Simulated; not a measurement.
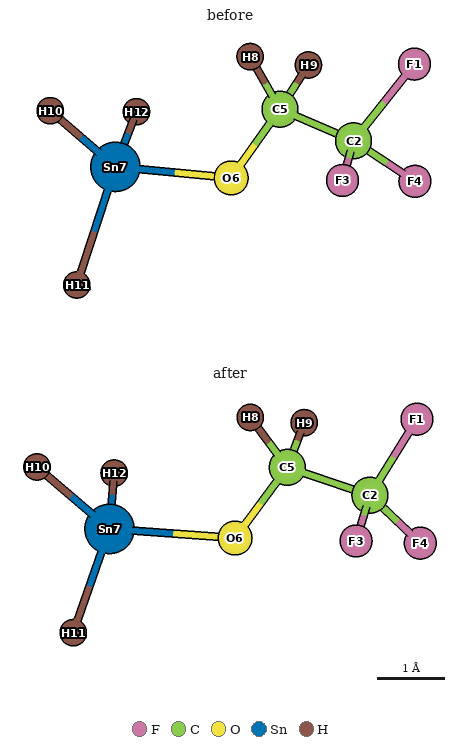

The structure of C₂H₅F₃OSn (multiplicity 3) before (top) and after (bottom) a relaxation, at one scale.

A ball-and-stick model, seen at a tilt.

Level of theory: UKS PBEsol/def2-TZVPD.

Input
```yaml
crystal:
  periodic: [false, false, false]
  atoms:
    - {symbol: F, position_ang: [-1.973255, -1.225639, 1.981191]}
    - {symbol: C, position_ang: [-1.475696, -1.013531, 0.569889]}
    - {symbol: F, position_ang: [-2.472520, -0.704403, -0.078756]}
    - {symbol: F, position_ang: [-1.020758, -2.371460, 0.408396]}
    - {symbol: C, position_ang: [-0.281651, -0.195469, 0.592999]}
    - {symbol: O, position_ang: [0.112358, -0.071236, -0.637607]}
    - {symbol: Sn, position_ang: [1.617173, 1.118151, -1.146165]}
    - {symbol: H, position_ang: [-0.822060, 0.805807, 1.111043]}
    - {symbol: H, position_ang: [0.288112, -0.563158, 1.396417]}
    - {symbol: H, position_ang: [1.184896, 2.623897, -0.792990]}
    - {symbol: H, position_ang: [1.655089, 0.916509, -3.005179]}
    - {symbol: H, position_ang: [3.029305, 0.592419, -0.207483]}
basis:
  gaussian: {orbitals: def2-TZVPD, point_charges: [{charge: 0.50, position_ang: [6.503, 0.916, -0.617]}]}
magnetization: {spin_polarized: true, initial_magnetization: 2}
hamiltonian: {xc: {name: PBEsol}}
relax: {f_tol: 0.0001, max_steps: 3}
```

Command:
```bash
dft run in.yaml --threads 4 --pin off --events-out ev --progress --plain --max-ram 11315MiB
```

What changed between the two?

The relaxation stopped without meeting its thresholds, so the last structure isn't shown to be converged. The input was poor on purpose: steps. The largest move after the best rigid fit is that of H12, 0.37 Å. Largest moves by element: H 0.37 Å, C 0.26 Å, F 0.23 Å, O 0.22 Å, Sn 0.20 Å. Among the contacts that change: O6–Sn7 1.984 → 2.303 Å, Sn7–H11 1.870 → 1.654 Å, Sn7–H10 1.606 → 1.760 Å, F1–C2 1.511 → 1.386 Å. Among the angles between lasting bonds that change: F1–C2–F4 94.4° → 107.8°, O6–Sn7–H12 106.9° → 119.5°, C2–C5–H8 95.9° → 108.3°. Over 2 geometry steps the energy falls by 60.7 kcal/mol. The largest force component goes from 5.8 to 1.6 eV/Å.

A run of the calculation behind this (12 atoms in its input) lasted 61 s of wall time on 4 threads of Arm Neoverse V1. The host was shared, so the time is rough. The program was a development build.
